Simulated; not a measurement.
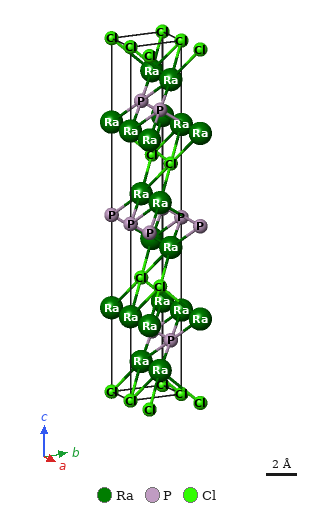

Crystalline Ra2PCl (built on the Ba2PCl-type type) (coarse preliminary run), before the relaxation. Style: ball-and-stick. Shown: the conventional cell (3 times the calculation's cell), repeated 2 × 1 × 1 with one cell outlined, slightly off an axis. Lengths and directions refer to the drawn axes.

Case: volume 42.627 Å^3/atom.

Level of theory: DFT PBEsol, scalar-relativistic, plane waves, PAW.

Input
```yaml
crystal:
  lattice:
    - [2.4637654716, 1.4224556582, 8.1087129004]
    - [-2.4637654716, 1.4224556582, 8.1087129004]
    - [0.0, -2.8449113165, 8.1087129004]
  atoms:
    - { symbol: Ra, position: [0.2373836828, 0.2373836828, 0.2373836828] }
    - { symbol: Ra, position: [0.7626163172, 0.7626163172, 0.7626163172] }
    - { symbol: P, position: [0.5, 0.5, 0.5] }
    - { symbol: Cl, position: [0.0, 0.0, 0.0] }
basis:
  ecutwfc: 600
  ecutrho_ratio: 5
kpoints:
  mp_grid: { grid: [4, 4, 4] }
hamiltonian:
  xc: pbesol
scf:
  occupations: { method: gaussian, width: 0.05 }
output:
  forces: true
  stress: true
  eigenvalues: true
relax:
  f_tol: 0.01
  max_steps: 40
  cell: { stress_tol: 0.1, fix: [volume] }
```

### What does the optimiser find from here?

The largest moves relative to the cell, 0.009 Å, are those of Ra1 and Ra2. Ra2 goes along −c. Cl and P stay in place. The drawn cell changes at constant volume: a = b 4.928 → 4.899 Å (−0.6 %), c 24.326 → 24.607 Å (+1.2 %). The space group stays R-3m (No. 166). After 3 accepted moves (4 points after the start) the energy has fallen by 1.1 meV per atom. Largest force component: 0.082 eV/Å at the start, 0.0051 eV/Å at the end. The pressure goes from −2.67 to −2.72 GPa. At 1 point the geometry stayed and the basis and grid were re-selected for the new cell (energy shift of less than 0.05 meV per atom at most each time).

Final geometry:

```
Ra P Cl
1.0
     2.44967    1.41432    8.20231
    -2.44967    1.41432    8.20231
     0.00000   -2.82863    8.20231
Ra P Cl
2 1 1
Direct
  0.23775 0.23775 0.23775
  0.76225 0.76225 0.76225
  0.50000 0.50000 0.50000
  0.00000 0.00000 0.00000
```

After the run, drawn alike:

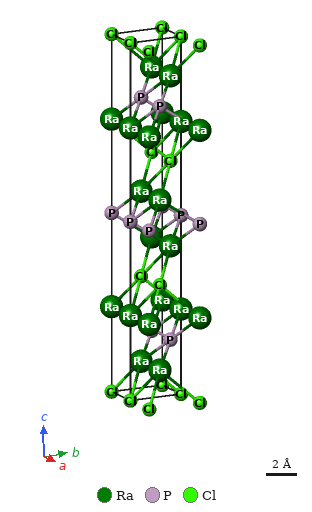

The PBEsol fixed-volume relaxation behind this (4 atoms in its input) took 65 s (wall time) on 4 threads (processor not recorded). The program was a development build.
